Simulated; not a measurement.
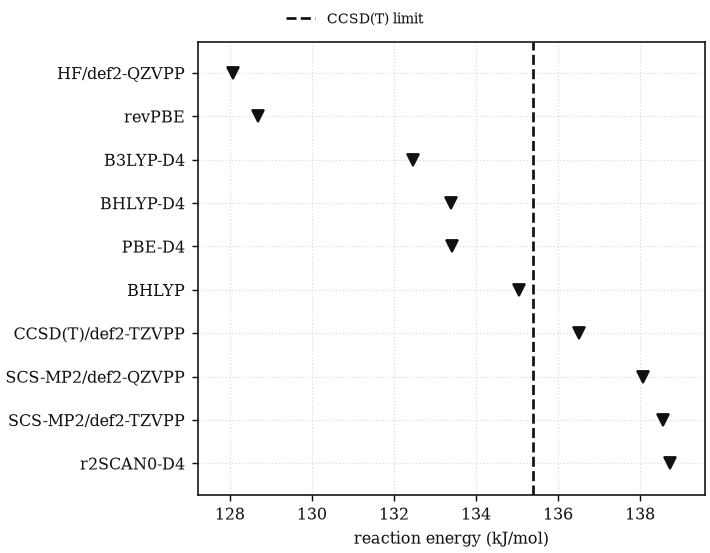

Electronic reaction energy of AlBNH₄Cl (B[NH][AlH][Cl]) + Si₃H₈ ([SiH3][SiH2][SiH3]) → BSi₃H₉ (B[SiH2][SiH2][SiH3]) + AlNH₃Cl ([NH2][AlH][Cl]) (SMILES in brackets) at several levels (functionals in def2-TZVPP unless a basis is named), isolated molecules at PBE0-D4 triple-zeta geometries, minima by their frequencies, no zero-point or thermal terms. The line is frozen-core CCSD(T) at the basis limit (MP2 extrapolated from triple and quadruple zeta, plus CCSD(T) less MP2 in a smaller set). No dispersion term is added to revPBE and BHLYP. The distance of CCSD(T)/def2-TZVPP, SCS-MP2/def2-QZVPP and SCS-MP2/def2-TZVPP to the limit includes basis error.

Question: What do zero-point energy and temperature add?

Answer: Zero-point change −0.5 kJ/mol; at 298.15 K and 1 bar the CCSD(T) limit plus thermal terms gives an enthalpy of reaction of 137.4 and a free energy of 129.2 kJ/mol (harmonic PBE0-D4 modes, ideal gas).

Question: Which level comes closest to the line (CCSD(T) limit), and which misses most?

Answer: Closest BHLYP (135.0 kJ/mol), against 135.4 kJ/mol; farthest HF/def2-QZVPP (128.1 kJ/mol).

Known limits of this run: one conformer of each flexible molecule.
